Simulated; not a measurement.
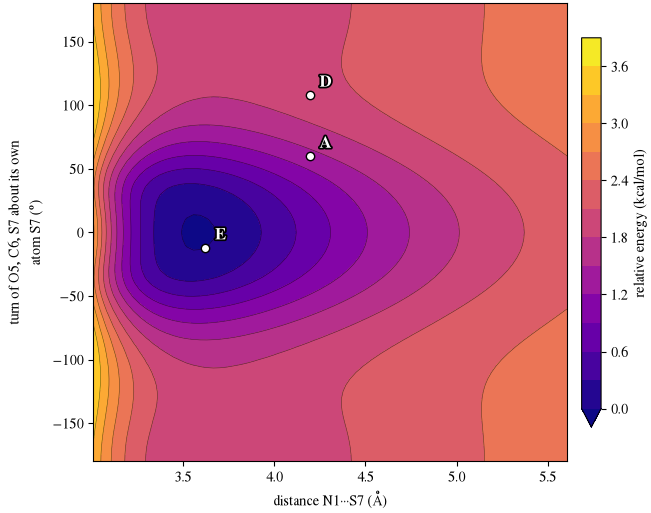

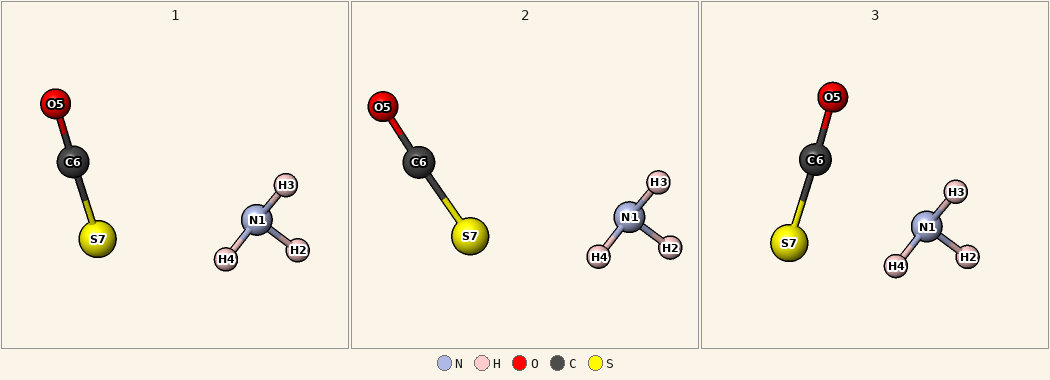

The pair H₃N···COS. The turn is about an axis along (−0.58, −0.70, −0.42) in the frame of the relaxed pair, normal to the line between the partners. First axis: distance N1···S7. Second axis: turn of O5, C6, S7 about its own atom S7. The scan uses a 15 × 15 grid. Points are written as (first, second). All energies are given in kcal/mol relative to the lowest grid point. These are results of an electronic-structure code, RKS PBE0-D4/def2-SVPD, not measurements.

In the figure: filled contours, lettered points. Between grid points the surface is interpolated. The numbered pictures are the structures at these points, in random order.

Q: Which structure belongs to which point?

A: A is structure 1: (4.195 Å, 60°), 1.40 kcal/mol; D is structure 2: (4.195 Å, 108°), 1.98 kcal/mol; E is structure 3: (3.622 Å, −12°), 0.00 kcal/mol.

Run time: the run behind this (7 atoms in its input) took 4.4 min (wall time) on one thread of AMD EPYC 9R45 (Zen 5). The host was shared with other jobs. The program was a development build.
